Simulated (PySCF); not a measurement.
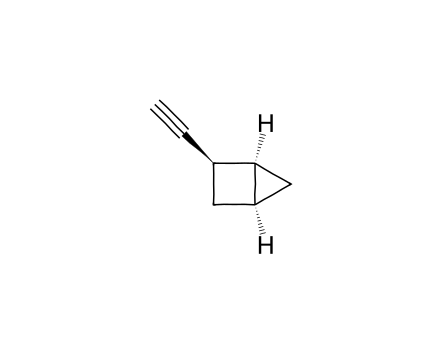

Skeletal drawing of a molecule.

Write the SMILES.

C#C[C@@H]1C[C@@H]2C[C@@H]21

What is the molecular formula?

C7H8.

An optimisation with GFN2-xTB gave a structure of which point group?

C1.

The parts below concern this one geometry. Atoms keep their numbers from picture to picture. The computed structure is the end point of a GFN2-xTB optimisation. No frequency run is at hand to confirm it as a minimum.

## Shape

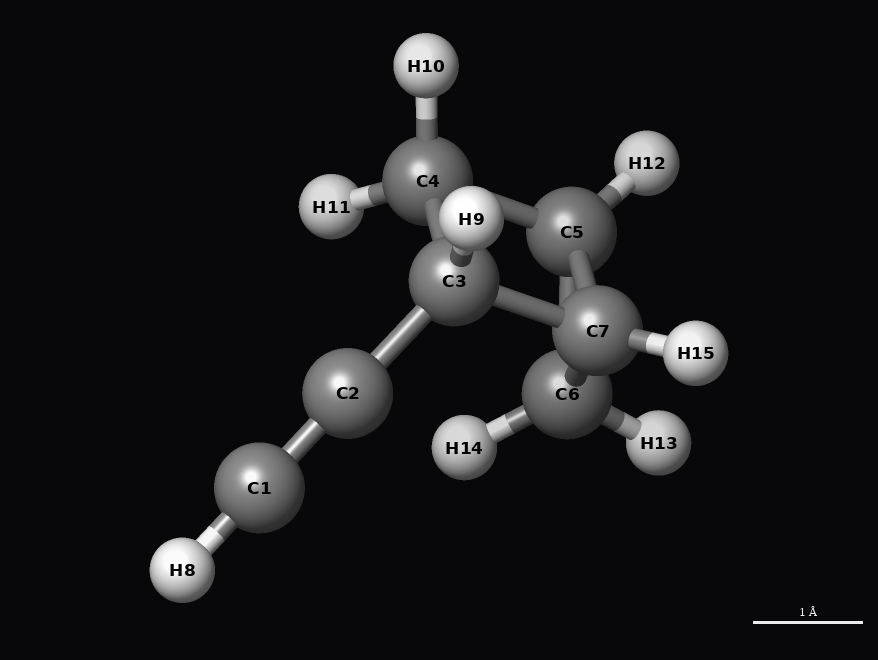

The atoms are numbered. No frequency run is at hand to confirm it as a minimum.

How are the neighbours of atom 2 arranged?

C2 has 2 neighbours (C1 at 1.20, C3 at 1.44 Å); the arrangement is linear.

Describe the coordination of atom 1.

C1 has 2 neighbours (C2 at 1.20, H8 at 1.05 Å); the arrangement is linear.

What is the dihedral angle C2–C3–C4–C5?

119° in size, that is anticlinal.

## NMR shielding

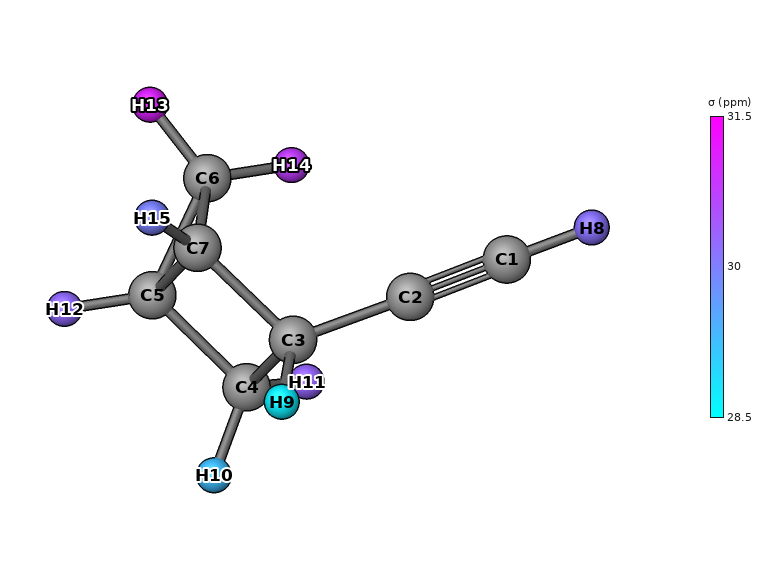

Atoms are coloured by their isotropic NMR shieldings (H only, the others grey). No frequency run is at hand to confirm it as a minimum. Method: GIAO PBE0/pcSseg-1 NMR shielding, non-relativistic, gas phase (PySCF 2.14.0).

List the isotropic NMR shieldings of the H atoms.

```json
{"atom": "H8", "σ (ppm)": "30.14"}
{"atom": "H9", "σ (ppm)": "28.71"}
{"atom": "H10", "σ (ppm)": "29.27"}
{"atom": "H11", "σ (ppm)": "30.28"}
{"atom": "H12", "σ (ppm)": "30.23"}
{"atom": "H13", "σ (ppm)": "31.08"}
{"atom": "H14", "σ (ppm)": "30.77"}
{"atom": "H15", "σ (ppm)": "29.96"}
```

## Electronic properties

No frequency run is at hand to confirm it as a minimum. Properties computed with PBE0/def2-SVPD, gas phase (PySCF 2.14.0). Excitations: vertical, linear response.

Give the dipole moment at this level.

0.97 D.

What is the lowest vertical singlet excitation?

6.58 eV.

What is the LUMO energy (Kohn–Sham orbital)?

0.80 eV.

What is the HOMO energy (Kohn–Sham orbital)?

−7.56 eV.

## Polarisability

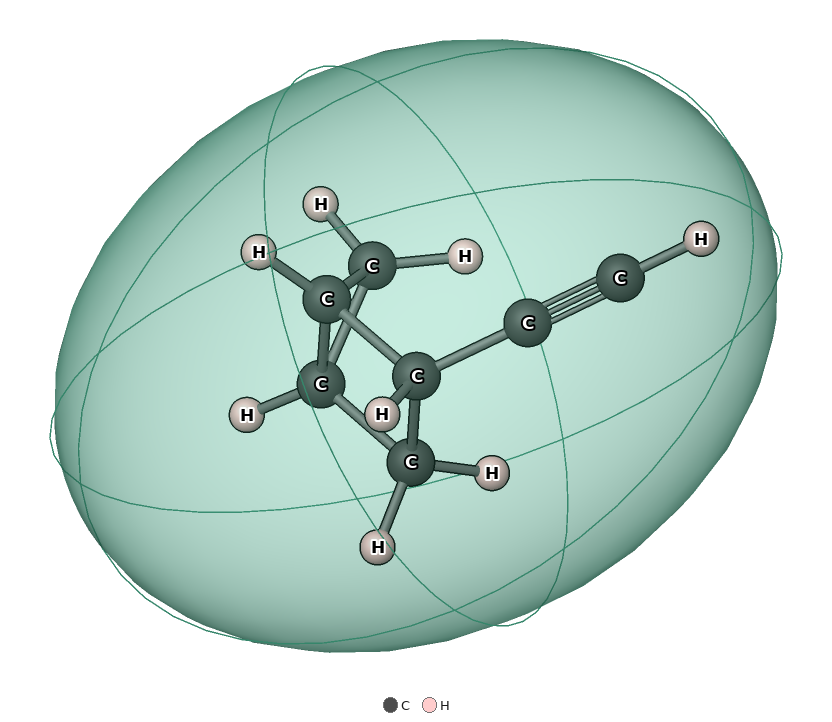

The ellipsoid shows the static dipole polarisability: its half-axes are proportional to the principal values. No frequency run is at hand to confirm it as a minimum. Computed with PBE0/def2-SVPD (PySCF 2.14.0).

Give the principal values, the mean and the anisotropy.

Principal values 62.6, 68.0, 90.1 bohr³; mean 73.5 bohr³ (10.90 Å³); anisotropy 25.3 bohr³, so the longest axis is 1.44 times the shortest.

Wall times with 15 atoms in the input: PBE0/pcSseg-1 NMR shielding, 22 s; TDDFT PBE0/def2-SVPD, 31 s. They ran on one thread of Intel Xeon Platinum 8488C. Each time covers all that its run computed. The hosts were shared, so the times are rough.
